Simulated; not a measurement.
# Dielectric response of SrZrO3 (001), SrO faces films, part 7 of 7

How well do thin perovskite SrZrO3 (001), SrO faces films screen a perpendicular field?

Plane-wave DFT, PBE, built-in PAW (the session's first sound run).

So far. Step 39 (The bulk crystal): The gap is 3.44 eV. Step 40 (Band edges against the vacuum, levels PBE): The program warns that the averaged potential varies by 0.38 eV in the slab's middle, which these edges carry as an error.

### Step 41. The bulk with HSE06, k-mesh 6×6×6

This step: plane-wave DFT, HSE06, built-in PAW.

System of this step: perovskite SrZrO3. It takes space group Pm-3m (No. 221, cubic). The conventional cell has a = 4.100 Å, b = 4.100 Å, c = 4.100 Å, α = 90.00°, β = 90.00°, γ = 90.00°. Nearest to Sr lie 12 O at 2.90 Å. Nearest to Zr lie 6 O at 2.05 Å. Nearest to O lie 2 Zr at 2.05 Å and 4 Sr at 2.90 Å. Farther neighbours and most contacts between anions are not listed.

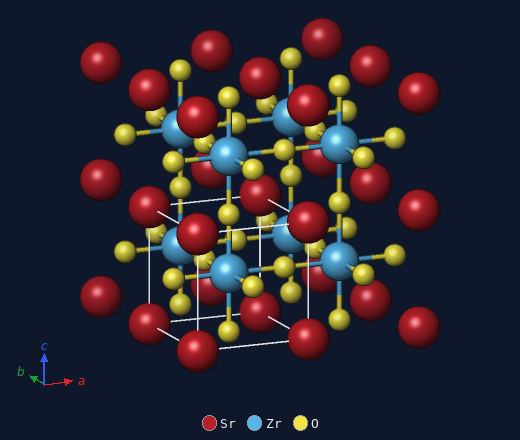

The cell of this step (strontium red, zirconium blue, oxygen yellow). 2×2×2 cells are drawn. Some periodic images of atoms are drawn too.

A hybrid functional removes part of the gap error, and is affordable in the small bulk cell.

input.yaml

```yaml
crystal:
  lattice:
    - [4.1, 0.0, 0.0]
    - [0.0, 4.1, 0.0]
    - [0.0, 0.0, 4.1]
  atoms:
    - { symbol: Sr, position: [0.0, 0.0, 0.0] }
    - { symbol: Zr, position: [0.5, 0.5, 0.5] }
    - { symbol: O, position: [0.5, 0.5, 0.0] }
    - { symbol: O, position: [0.0, 0.5, 0.5] }
    - { symbol: O, position: [0.5, 0.0, 0.5] }
kpoints:
  mp_grid: { grid: [6, 6, 6] }
hamiltonian:
  xc: hse06
scf:
  occupations: { method: fixed }
  convergence: { dr2_threshold: 1.0e-08 }
output:
  eigenvalues: true
checkpoint:
  write: bulk-hse.run
  compress: false
  write_wavefunctions: false
```

Command:

```bash
$ dft run input.yaml --threads 4 --pin off --max-ram 16384MiB --backend cpu --events-out ev --progress --plain --runs-dir out
```

Numbers of over 12 decimals in the logs are rounded to 6 here.

Output:

```text
[...]
davidson cushion auto → on  (no smearing: the cushion is to keep the highest requested band from converging to the state above it; pin scf.eigensolver.cushion to override)
Crystal: 5 atoms, lattice volume = 68.921 Å³
Basis set: ecut = 420 eV, 1357 PW (Γ)
Bands: 25, of which v1, the nominal top of the filled ones, is band 20 counted from 1 (19 counted from 0)
Symmetry: 48 space group operations
[...]
k-points: 20 of 216
[...]
SCF iter   1: F=—  HF=-9439.060657 eV  |F-HF|=—  |Δ(HF+E_count)|=         —  Δρ=1.39e-3  dr2=7.07e-4  ethr=1.77e-3  ⟨swp⟩=2.0  Hψ=3566  notcnv=0
[...]
SCF iter   2: F=-9439.061088 eV  HF=-9439.061056 eV  |F-HF|=3.19e-5  |Δ(HF+E_count)|=   3.99e-4  Δρ=7.17e-4  dr2=1.74e-4  ethr=1.77e-6  ⟨swp⟩=5.5  Hψ=1736  notcnv=0
SCF 1 stopped early in 2 iterations: F = -9439.061088 eV  dr2 = 1.74e-4
[...]
Exchange kernel: α = 0.2500, screened, ω = 0.2079 Å⁻¹, Wigner–Seitz truncation, v(0) = 1046.8248 eV·Å³, q-mesh 6×6×6, nearest image of the exchange supercell L = 24.60 Å, pair-density grid 20×20×20, without the augmentation charges, whose exchange is taken in its separable form by FFT convolution over the k-point mesh (sized by the pseudopotential files, 30×30×30 at the most), smooth part of the exact exchange by density-matrix convolution
Frozen-core exchange: fock
SCF iter   1: F=—  HF=-9443.690142 eV  |F-HF|=—  |Δ(HF+E_count)|=         —  Δρ=1.06e-2  dr2=1.21e-1  ethr=4.35e-6  ⟨swp⟩=7.4  Hψ=2551  notcnv=0
[...]
SCF iter   5: F=—  HF=-9443.665596 eV  |F-HF|=—  |Δ(HF+E_count)|=   1.97e-4  Δρ=1.95e-4  dr2=2.26e-4  ethr=2.18e-8  ⟨swp⟩=3.9  Hψ=2625  notcnv=0
eigensolver tolerance schedule calibrated: the retry pair's looser diagonalisation under-reported the residual by θ = 0.30 (0.17/decade); ethr = c·dr2/N_el runs at the constant in force after the calibration composes with the one it found (an armed cap, an earlier calibration), c = 3.7e-2
SCF iter   6: F=—  HF=-9443.667404 eV  |F-HF|=—  |Δ(HF+E_count)|=   1.81e-3  Δρ=1.12e-3  dr2=7.71e-4  ethr=1.15e-8  ⟨swp⟩=5.8  Hψ=2302  notcnv=0
SCF iter   7: F=-9443.667172 eV  HF=-9443.667173 eV  |F-HF|=3.61e-7  |Δ(HF+E_count)|=   2.31e-4  Δρ=3.53e-5  dr2=5.97e-6  ethr=1.15e-8  ⟨swp⟩=5.0  Hψ=2150  notcnv=0
SCF 2 stopped early in 7 iterations: F = -9443.667172 eV  dr2 = 5.97e-6
[...]
hybrid outer 1: dexx = +2.005e-2 eV, tail = 2.96e-5 eV
[...]
Frozen-core exchange: fock
SCF iter   1: F=—  HF=-9443.667043 eV  |F-HF|=—  |Δ(HF+E_count)|=         —  Δρ=1.26e-4  dr2=9.76e-6  ethr=3.70e-7  ⟨swp⟩=3.2  Hψ=1209  notcnv=0
[...]
SCF iter   4: F=-9443.667041 eV  HF=-9443.667041 eV  |F-HF|=4.51e-9  |Δ(HF+E_count)|=   1.12e-8  Δρ=3.65e-6  dr2=6.05e-9  ethr=1.09e-10  ⟨swp⟩=3.9  Hψ=1422  notcnv=0
SCF 3 converged in 4 iterations: F = -9443.667041 eV  dr2 = 6.05e-9
hybrid outer 2: dexx = +6.447e-7 eV, tail = 1.96e-8 eV, Δε = 1.88e-3 eV (about 5.51e-5 eV left of the loop's levels)
hybrid SCF converged: 2 outer / 11 inner (+2 warm-up), last move |dexx| = 6.45e-7 eV, tail = 1.96e-8 eV
[...]
Free energy (F): -9443.667041 eV
Frozen-core exchange: fock
[...]
Internal energy: -9443.667041 eV  (E = F + TS)
E sigma→0 (E₀):  -9443.667041 eV
Fermi energy:    8.448546 eV
[...]
--- Band table (eV; the first three rows and the last of 20) ---
  k-point 0: bands = [... 16 lower, 7.3044, 8.0921, 8.0921, 8.0921, 13.4021, 13.4021, 13.4021, 14.8005, ... 1 higher]
  k-point 1: bands = [... 16 lower, 7.1230, 7.2529, 8.0277, 8.0277, 13.5093, 14.0594, 14.0594, 15.3417, ... 1 higher]
  k-point 2: bands = [... 16 lower, 6.5986, 6.7934, 7.9574, 7.9574, 13.7559, 15.4478, 15.4478, 16.1917, ... 1 higher]
  k-point 19: bands = [... 16 lower, 4.6556, 8.4485, 8.4485, 8.4485, 16.3496, 16.3496, 16.3496, 17.9303, ... 1 higher]
```

Run time: 16 s. Hardware: 4 threads of Arm Neoverse V1, shared host; peak memory 3 GiB.

Numbers from this step:

- gap on the k-mesh: 4.954 eV

The gap is 4.95 eV.

### Step 42. Band edges against the vacuum, levels HSE06

This step: plane-wave DFT, PBE, built-in PAW; band edges against the vacuum, bulk levels by HSE06.

System of this step: SrZrO3 (001), SrO faces, 6 units. The cell holds 32 atoms: 7 Sr, 19 O and 6 Zr. Cell: a = 4.100 Å, b = 4.100 Å, c = 42.600 Å, α = 90.0°, β = 90.0°, γ = 90.0°. It derives from SrZrO3 (perovskite SrZrO3). Vacuum lies along c.

The same line-up with the hybrid's levels.

align.yaml

```yaml
surface:
  bulk: { run: bulk.run, levels_from: { run: bulk-hse.run } }
  slab: { run: end6.run, axis: 3 }
  face: plus
  period: 4.1
```

Command:

```bash
$ dft align-bands align.yaml -- --threads 4 --pin off
```

Output:

```text
plus face
ionisation energy 5.281 eV
electron affinity 0.327 eV
  bulk: levels by hse06 on the potential of pbe; from 19.25 to 23.35 Å its average varies by 0.3795 eV and climbs by -0.0000; the bulk's density to 2.56 % (its layers are strained against the bulk's: take a thicker slab or side, or run the bulk at their strain)
  vacuum: slopes by 0.0000 eV/Å; line-up 10.1150 eV
  of the bulk's run: of the levels' run: its band edges are its mesh's, and a band can turn off it. A run with kpoints.band_path: { path: [VBM, CBM], npoints: 1 } finds the zone's
[...]
```

The job ended after 0.09 s (4 threads).

Numbers from this step:

```yaml
ionisation_energy: 5.281 eV
electron_affinity: 0.3271 eV
```

Check by hand: ionisation energy less affinity, 5.28 − (0.33) = 4.95 eV, is the bulk gap at this level.

The program warns that the averaged potential varies by 0.38 eV in the slab's middle, which these edges carry as an error.

### Step 43. A changed input

This step: plane-wave DFT, PBE, built-in PAW.

System of this step: SrZrO3 (001), SrO faces, 2 units. The cell holds 12 atoms: 3 Sr, 7 O and 2 Zr. Its edges and angles: a = 4.100 Å, b = 4.100 Å, c = 26.200 Å, α = 90.0°, β = 90.0°, γ = 90.0°. It derives from SrZrO3 (perovskite SrZrO3). Vacuum lies along c.

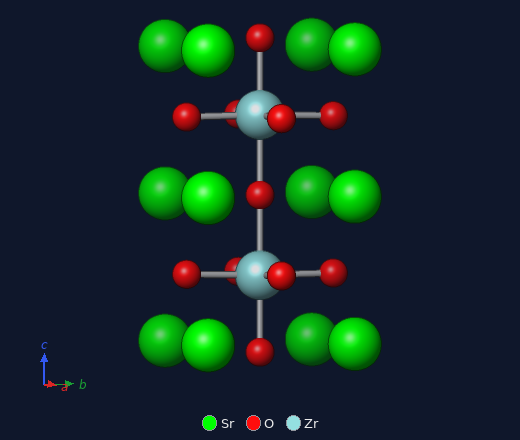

The cell of this step (strontium green, oxygen red, zirconium light teal). Some periodic images of atoms are drawn too.

An input spoilt on purpose, to show how the run answers: it repeats the earlier run at 0.05 V/Å, 2 units with efield.axis from 3 to 0, and scf.max_iter set to 50.

input.yaml

```yaml
crystal:
  lattice:
    - [4.1, 0.0, 0.0]
    - [0.0, 4.1, 0.0]
    - [0.0, 0.0, 26.2]
  atoms:
    - { symbol: Sr, position: [0.0, 0.0, 0.3491301339] }
    - { symbol: O, position: [0.5, 0.5, 0.3390734137] }
    - { symbol: Zr, position: [0.5, 0.5, 0.4179064555] }
    - { symbol: O, position: [0.0, 0.5, 0.4194534366] }
    - { symbol: O, position: [0.5, 0.0, 0.4194534366] }
    - { symbol: Sr, position: [0.0, 0.0, 0.5000000042] }
    - { symbol: O, position: [0.5, 0.5, 0.5000000035] }
    - { symbol: Zr, position: [0.5, 0.5, 0.5820935425] }
    - { symbol: O, position: [0.0, 0.5, 0.5805465579] }
    - { symbol: O, position: [0.5, 0.0, 0.5805465579] }
    - { symbol: Sr, position: [0.0, 0.0, 0.6508698714] }
    - { symbol: O, position: [0.5, 0.5, 0.6609265864] }
kpoints:
  mp_grid: { grid: [6, 6, 1] }
hamiltonian:
  xc: pbe
scf:
  occupations: { method: fixed }
  convergence: { dr2_threshold: 1.0e-10 }
  max_iter: 50
efield:
  axis: 0
  dipole_correction: true
  ramp_position: 0.97
  ramp_width: 0.06
  amplitude: 0.05
output:
  write_potential: true
  write_density: true
  volumetric_format: npy
```

Command:

```bash
$ dft run input.yaml --threads 4 --pin off --max-ram 16384MiB --backend cpu --events-out ev --progress --plain --runs-dir out
```

Output:

```text
Error: invalid value for `efield.axis`: must be in [1, 3]; got 0
```

Run time: 0.02 s. Hardware: 4 threads; peak memory 0.03 GiB.

The input was rejected at the start.

The program's message: “Error: invalid value for `efield.axis`: must be in [1, 3]; got 0”

The fault put into the input: an axis of 0, outside the range 1 to 3.

### Step 44. A changed input

Another changed input: it repeats the earlier run at 0.05 V/Å, 2 units with scf.lower_state_search to standard, scf.eigensolver.kind to davidson, basis.precision to f64 and kpoints.mp_grid.shift to [0.5, 0.5, 0.0].

input.yaml: that of step 43 with these lines changed.

```diff
@@ -19,3 +19,3 @@
 kpoints:
-  mp_grid: { grid: [6, 6, 1] }
+  mp_grid: { grid: [6, 6, 1], shift: [0.5, 0.5, 0.0] }
 hamiltonian:
@@ -25,5 +25,6 @@
   convergence: { dr2_threshold: 1.0e-10 }
-  max_iter: 50
+  lower_state_search: standard
+  eigensolver: { kind: davidson }
 efield:
-  axis: 0
+  axis: 3
   dipole_correction: true
@@ -36 +37,3 @@
   volumetric_format: npy
+basis:
+  precision: f64
```

Output:

```text
[...]
Crystal: 12 atoms, lattice volume = 440.422 Å³
Basis set: ecut = 420 eV, 8591 PW (Γ)
Bands: 60, of which v1, the nominal top of the filled ones, is band 48 counted from 1 (47 counted from 0)
Symmetry: 8 space group operations
k-points: 6 of 36
[...]
SCF iter  15: F=-22991.266957 eV  HF=-22991.266957 eV  |F-HF|=3.64e-12  |Δ(HF+E_count)|=  1.06e-10  Δρ=1.02e-7  dr2=2.54e-11  ethr=1.46e-12 (applied; sched 1.00e-12)  p=0.041 e·Å  D=1.68e-2 V/Å  ΔV_dip=-0.44 eV  dr2_dipole=1.57e-13  V_vac-E_F(+/−)=4.79/4.03 eV  ⟨swp⟩=3.0  Hψ=852  notcnv=0
SCF 1 converged in 15 iterations: F = -22991.266957 eV  dr2 = 2.54e-11
[...]
SCF converged after 15 iterations
[...]
Free energy (F): -22991.266957 eV
[...]
Internal energy: -22991.266957 eV  (E = F + TS)
E sigma→0 (E₀):  -22991.266957 eV
Fermi energy:    0.958455 eV
Dipole field:    D = 0.016799 V/Å  (p = 0.040888 e·Å, saw-weighted, corrected)
Work function:   not extracted (applied field tilts the vacuum); planar V_es + V_field profile in the machine report
[...]
--- Band table (eV; the first three rows and the last of 6) ---
  k-point 0: bands = [... 44 lower, 0.4542, 0.5257, 0.6111, 0.9167, 4.1916, 4.4188, 4.5480, 4.6931, ... 8 higher]
  k-point 1: bands = [... 44 lower, 0.4895, 0.5174, 0.6379, 0.9525, 4.6547, 4.8667, 5.2449, 5.4929, ... 8 higher]
  k-point 2: bands = [... 44 lower, 0.4254, 0.4751, 0.8438, 0.9249, 5.3912, 5.4796, 5.6026, 6.1468, ... 8 higher]
  k-point 5: bands = [... 44 lower, 0.5688, 0.7868, 0.8484, 0.8956, 6.1812, 6.3109, 6.4965, 6.5988, ... 8 higher]
```

Wall time 15 s (4 threads); peak memory 0.84 GiB; 58 s of CPU time.

This step gave:

```yaml
gap_on_the_k_mesh: 3.233 eV
dipole_along_the_normal: 0.04089 e·Å
```

| quantity | this run | earlier run | difference |
| --- | --- | --- | --- |
| dipole along the normal (e·Å) | 0.04089 | 0.04089 | -2.7e-8 |
| gap on the k-mesh (eV) | 3.233 | 3.100 | 0.13 |

What moves beyond 0.01 in its unit (for the dipole 0.5 % and 5e-5 e·Å): gap on the k-mesh (+0.133 eV).

### Step 45. Outcome

```yaml
electronic_eps_from_the_thickness_series: 4.48
local_electronic_eps_middle_of_6_units: 4.55
ionisation_energy_levels_by_pbe: 4.25 eV
electron_affinity_levels_by_pbe: 0.809 eV
ionisation_energy_levels_by_hse06: 5.28 eV
electron_affinity_levels_by_hse06: 0.327 eV
```

The films give an electronic ε of 4.48; a static ε was not obtained. The slope of the series and the field inside the thickest film give 4.48 and 4.55, in agreement. With relaxed atoms the series gives no finite ε: the film is polar, near an instability or conducts. HSE06 levels deepen the valence edge by 1.03 eV on the same PBE surface dipole. The alignment warns that the averaged potential still varies by 0.38 eV in the slab's middle, which the band edges carry as an error. The in-plane lattice constants are held at typed bulk values. Semilocal functionals tend to overestimate the electronic ε a little.

[Logs are printed without paths, hosts, clocks, repeated set-up lines and the standing remarks that a program may print on its own settings, such as how far it seeks lower states.]

[Hosts, paths, dates, database ids (printed as entryN), source tags and the programs' standing remarks are cut or masked in the printed files.]

[Maps of the electrostatic potential energy from the program leave out the sawtooth potential of an applied field or a dipole correction, so their vacuum need not be flat; planar profiles and work functions include it.]
